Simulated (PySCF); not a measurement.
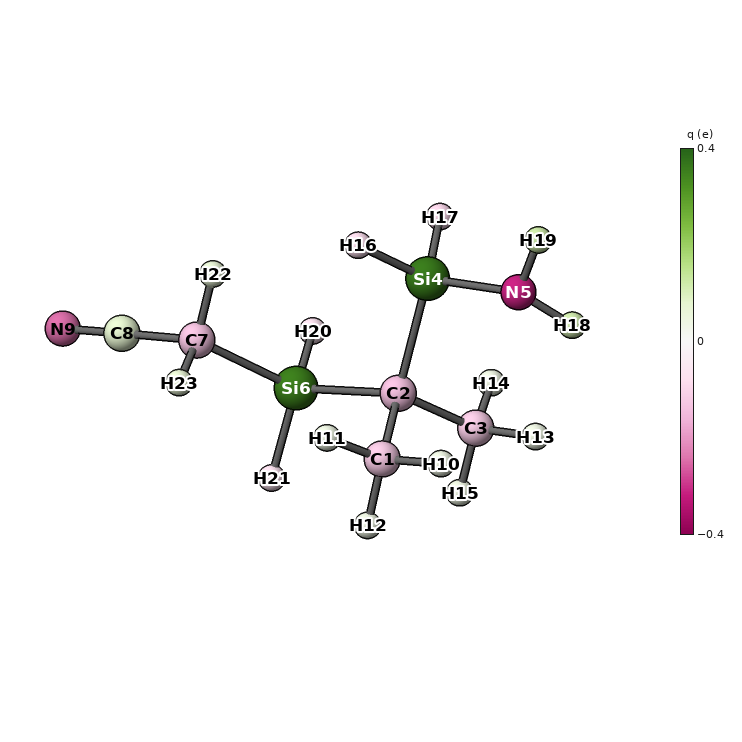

Atoms are coloured by their Hirshfeld charges. Computed geometry: GFN2-xTB optimisation. No frequency run is at hand to confirm it as a minimum. Properties computed with PBE0/pcSseg-1, gas phase (PySCF 2.14.0).

List the Hirshfeld charges.

| atom | value (e) |
| --- | --- |
| C1 | −0.12 |
| C2 | −0.14 |
| C3 | −0.12 |
| Si4 | 0.36 |
| N5 | −0.31 |
| Si6 | 0.35 |
| C7 | −0.13 |
| C8 | 0.08 |
| N9 | −0.24 |
| H10 | 0.04 |
| H11 | 0.04 |
| H12 | 0.04 |
| H13 | 0.04 |
| H14 | 0.04 |
| H15 | 0.04 |
| H16 | −0.08 |
| H17 | −0.09 |
| H18 | 0.11 |
| H19 | 0.12 |
| H20 | −0.07 |
| H21 | −0.07 |
| H22 | 0.06 |
| H23 | 0.07 |

The geometry is semi-empirical. Around Si such bond lengths and angles can be off by a tenth of an ångström or more and by several degrees, and values that hang on the shape move with them.

Time and hardware: the PBE0/pcSseg-1 NMR shielding run behind this (23 atoms in its input) took 2 min of wall time on one thread of Arm Neoverse N1, with a peak memory of 1.1 GiB. The host was shared, so the time is rough.
